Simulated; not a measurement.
# Thickness series of a TiC/SiC/Au junction, part 7 of 7

How fast does the current through TiC/SiC/Au fall with each added layer? The lower electrode is TiC rock salt(111), the upper one Au fcc(111); the barrier is SiC wurtzite(0001) (whole bilayers). In the first transport cell, after relaxation, the nearest pair of electrode and barrier is C–C at 2.88 Å, at a slant, too long for a bond, at the lower face and Au–Si at 2.85 Å, at a slant, at the upper one. A gap without bonds adds to the barrier. All share a net of side 3.062 Å, which strains the lower electrode by +0.0 %, the upper one by +4.1 % and the barrier by -0.9 %, against typed lattice constants near PBE's. The first steps treat the bulk electrodes alone.

PBE DFT, plane waves, PAW files (the session's first sound run).

So far, transmission at the Fermi level (a spin, zone mean): step 5 (the open system: T(E)) 0.0393; step 6 (conductance, atomic planes in the barrier 4, gap between the electrodes 7.55 Å) 0.112; step 7 (conductance on a fine mesh, 31 atoms) 0.0293; step 8 (conductance on a fine mesh, atomic planes in the barrier 12, gap between the …) 0.00252; step 9 (conductance on a fine mesh, atomic planes in the barrier 16, gap between the …) 3.1e-4.

### 13. A repeat with changed settings, 27 atoms

This step: PBE DFT, plane waves, PAW files; ballistic transmission by layer matching between semi-infinite leads; changed: output.transmission.leads = null, output.transmission.kmesh = [22, 22].

System of this step: TiC/SiC/Au. The cell holds 27 atoms: 10 C, 7 Ti, 2 Si and 8 Au. Its edges and angles: a = 3.062 Å, b = 3.062 Å, c = 54.658 Å, α = 90.0°, β = 90.0°, γ = 120.0°. Regions: left electrode, 15 atoms (8 C and 7 Ti); barrier, 4 atoms (2 C and 2 Si); right electrode, 8 atoms (8 Au). Vacuum lies along c.

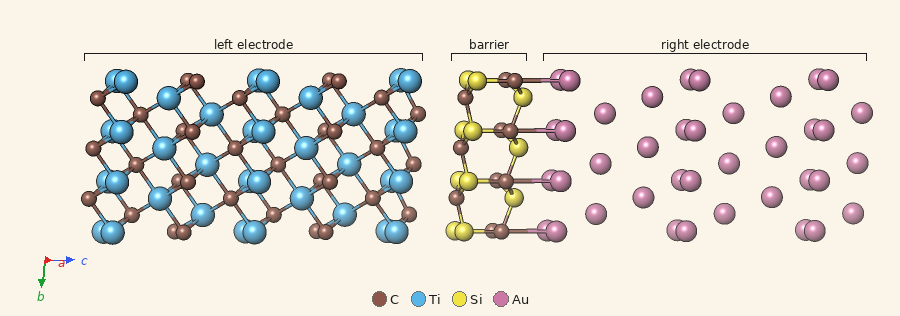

The cell of this step (carbon brown, titanium blue, silicon yellow, gold pink). 1×3×1 cells are drawn. Some periodic images of atoms are drawn too.

This run repeats an earlier one, its twin (the conductance run, 4 atomic planes between the electrodes), with two settings changed (output.transmission.kmesh, output.transmission.leads; files written aside). It is meant to test whether the mesh across the current is converged and whether the program finds a usable lead, or takes the one named. Where the input is shown as a difference, that is against the step before, not the twin.

input.yaml

```yaml
crystal:
  lattice:
    - [3.062, 0.0, 0.0]
    - [-1.531, 2.6517697864, 0.0]
    - [0.0, 0.0, 54.6575692298]
  atoms:
    - { symbol: C, position: [0.66666667, 0.33333333, 0.1280700935] }
    - { symbol: Ti, position: [0.0, 0.0, 0.1509644448] }
    - { symbol: C, position: [0.33333333, 0.66666667, 0.1738587961] }
    - { symbol: Ti, position: [0.66666667, 0.33333333, 0.1967531474] }
    - { symbol: C, position: [0.0, 0.0, 0.2196474987] }
    - { symbol: Ti, position: [0.33333333, 0.66666667, 0.24254185] }
    - { symbol: C, position: [0.66666667, 0.33333333, 0.2654362013] }
    - { symbol: Ti, position: [0.0, 0.0, 0.2883305526] }
    - { symbol: C, position: [0.33333333, 0.66666667, 0.3112249039] }
    - { symbol: Ti, position: [0.66666667, 0.33333333, 0.3341192552] }
    - { symbol: C, position: [0.0, 0.0, 0.3570136065] }
    - { symbol: Ti, position: [0.33333333, 0.66666667, 0.3799079578] }
    - { symbol: C, position: [0.66666667, 0.33333333, 0.4028023091] }
    - { symbol: Ti, position: [0.0, 0.0, 0.4256966604] }
    - { symbol: C, position: [0.33333333, 0.66666667, 0.4422923856] }
    - { symbol: C, position: [0.66666667, 0.33333333, 0.4837825668] }
    - { symbol: Si, position: [0.0, 0.0, 0.4910545709] }
    - { symbol: C, position: [0.0, 0.0, 0.5273639464] }
    - { symbol: Si, position: [0.66666667, 0.33333333, 0.5395240436] }
    - { symbol: Au, position: [0.0, 0.0, 0.5803774494] }
    - { symbol: Au, position: [0.33333333, 0.66666667, 0.6231984916] }
    - { symbol: Au, position: [0.66666667, 0.33333333, 0.6646537274] }
    - { symbol: Au, position: [0.0, 0.0, 0.7061089633] }
    - { symbol: Au, position: [0.33333333, 0.66666667, 0.7475641991] }
    - { symbol: Au, position: [0.66666667, 0.33333333, 0.7890194349] }
    - { symbol: Au, position: [0.0, 0.0, 0.8304746707] }
    - { symbol: Au, position: [0.33333333, 0.66666667, 0.8719299065] }
kpoints:
  mp_grid: { grid: [12, 12, 1] }
scf:
  occupations: { method: fermi_dirac, width: 0.1 }
  max_iter: 150
hamiltonian:
  xc: pbe
output:
  transmission: { kmesh: [22, 22], e_range: [-0.26, 0.27], de: 0.0375 }
```

Launch:

```sh
$ dft run input.yaml --threads 4 --pin off --max-ram 12288MiB --backend cpu --events-out ev --progress --plain --runs-dir out
```

Numbers of over 12 decimals in the logs are rounded to 6 here.

Log:

```text
[...]
Crystal: 27 atoms, lattice volume = 443.804 Å³
Basis set: ecut = 420 eV, 8643 PW (Γ)
Bands: 171, of which v1, the nominal top of the filled ones, is band 142 counted from 1 (141 counted from 0)
Symmetry: 6 space group operations
[...]
k-points: 19 of 144 (time reversal used)
[...]
SCF iter   1: F=—  HF=-126476.461001 eV  |F-HF|=—  |Δ(HF+E_count)|=         —  Δρ=2.59e-2  dr2=5.03e2  ethr=1.77e-3  ⟨swp⟩=7.3  Hψ=13403  notcnv=0  defer=15
[...]
SCF iter  11: F=-126474.637121 eV  HF=-126474.637121 eV  |F-HF|=5.28e-8  |Δ(HF+E_count)|=   2.24e-8  Δρ=2.67e-6  dr2=6.66e-8  ethr=3.52e-11  ⟨swp⟩=13.3  Hψ=11125  notcnv=0
SCF 1 converged in 11 iterations: F = -126474.637121 eV  dr2 = 6.66e-8
[...]
transmission: 537 of 5356 steps passed
transmission: 1074 of 5356 steps passed
[...]
transmission: 5356 of 5356 steps passed
SCF converged after 11 iterations
Free energy (F): -126474.637121 eV
[...]
Internal energy: -126474.307529 eV  (E = F + TS)
E sigma→0 (E₀):  -126474.472325 eV
Entropy (-TS):   -0.329592 eV (-12.207 meV/atom)
Fermi energy:    10.562738 eV
[...]
--- Band table (eV; the first three rows and the last of 19) ---
  k-point 0: bands = [... 138 lower, 9.8586, 10.2671, 10.2671, 10.5884, 10.9850, 11.0479, 11.0479, 11.3499, ... 25 higher]
  k-point 1: bands = [... 138 lower, 9.8585, 10.1918, 10.2287, 10.3646, 10.5820, 10.9145, 10.9846, 11.0954, ... 25 higher]
  k-point 2: bands = [... 138 lower, 9.5613, 9.8788, 9.9491, 10.1548, 10.5175, 10.5737, 10.8190, 10.8917, ... 25 higher]
  k-point 18: bands = [... 138 lower, 10.3151, 10.6098, 11.6582, 12.0575, 12.1477, 12.4548, 12.5058, 12.5274, ... 25 higher]
--- Transmission ---
  basis      : 73 plane waves across, 72 finite elements along
  points     : 52, standing for a mesh of 22 x 22
[...]
filled         : 39.1 meV over the level at which it is neutral
    channels       : 3.223140e-1 a spin
[...]
slowest decay  : 0.0077 /Å at (0.4545, 0.0455)
[...]
filled         : 7.2 meV under the level at which it is neutral
    channels       : 9.132231e-1 a spin
[...]
slowest decay  : 0.3044 /Å at (0.3182, 0.2727)
  junction   : crystal 0 to crystal 1, 15.66 to 39.03 Å
    transmission   : 1.011359e-1 a spin
[...]
resistance     : 7.5891e-3 Ω µm² beyond half of each lead's own
  junction   : crystal 0 to crystal 0, 15.66 to 67.82 Å
    transmission   : 2.016007e-13 a spin
[...]
resistance     : 2.7105e9 Ω µm² beyond half of each lead's own
  junction   : crystal 1 to crystal 0, 41.29 to 67.82 Å
    transmission   : 6.621446e-13 a spin
[...]
resistance     : 1.3894e9 Ω µm² beyond half of each lead's own
  junction   : crystal 1 to crystal 1, 41.29 to 93.69 Å
    transmission   : 1.075407e-12 a spin
[...]
resistance     : 6.7713e8 Ω µm² beyond half of each lead's own
```

Run time: 3.6 min. Hardware: 4 threads of Arm Neoverse V1, shared host; peak memory 2.3 GiB.

This number moved little. The conductance is 1.0e14 S/m² against 1.0e14 S/m² in the twin: a change of -2 %, at 1.5 times the CPU time.

The two runs compared:

| quantity | this run | sound run | difference |
| --- | --- | --- | --- |
| transmission at the Fermi level (a spin, zone mean) | 0.10114 | 0.11168 | -0.0105 |
| channels of the lower lead | 0.32231 | 0.36 | -0.0377 |
| channels of the upper lead | 0.91322 | 0.87778 | 0.0354 |
| ballistic conductance of the lower lead (S/m²) | 3.256e14 | 3.385e14 | -1.3e13 |
| ballistic conductance of the upper lead (S/m²) | 8.590e14 | 8.404e14 | 1.9e13 |
| junction conductance (S/m²) | 1.030e14 | 1.048e14 | -1.8e12 |
| resistance-area product beyond the leads (Ω um²) | 0.0075891 | 0.0074715 | 1.2e-4 |

One result that differs is the channels of the lower lead, 0.322 against 0.36.

### 14. What came out

```json
{
  "1/G at 7.55 Å gap": "0.00954 Ω um²",
  "1/G at 22.7 Å gap": "3.49 Ω um²",
  "decay constant β": "0.4 Å⁻¹"
}
```

A fit of ln G against d gives β = 0.4 Å⁻¹, and step by step the slopes are 0.27, 0.49 and 0.41 Å⁻¹. They differ by more than a fifth, so the fit is an average; how much of this is a real bend and how much error of the runs wasn't traced. A transmission of 0.039 across 13 Å is too high for tunnelling deep in a gap, so the spacer works as a low barrier at best. The program's largest error estimate on these conductances is 57 %, from the leads' potential steps, in the run that gave 2.7e13 S/m². In 4 of these 4 runs a lead's potential steps by more than 25 meV, which the program flags as too much. No spin-orbit coupling, phonons, disorder or image charges enter; the interfaces are ordered, one cell wide and lattice-matched by strain. Semilocal gaps are too small, which can bring a band edge of the barrier nearer to the Fermi level than it is.

[Logs are printed without paths, hosts, clocks, repeated set-up lines and the standing remarks that a program may print on its own settings, such as how far it seeks lower states.]

[Hosts, paths, dates, database ids (printed as entryN), source tags and the programs' standing remarks are cut or masked in the printed files.]
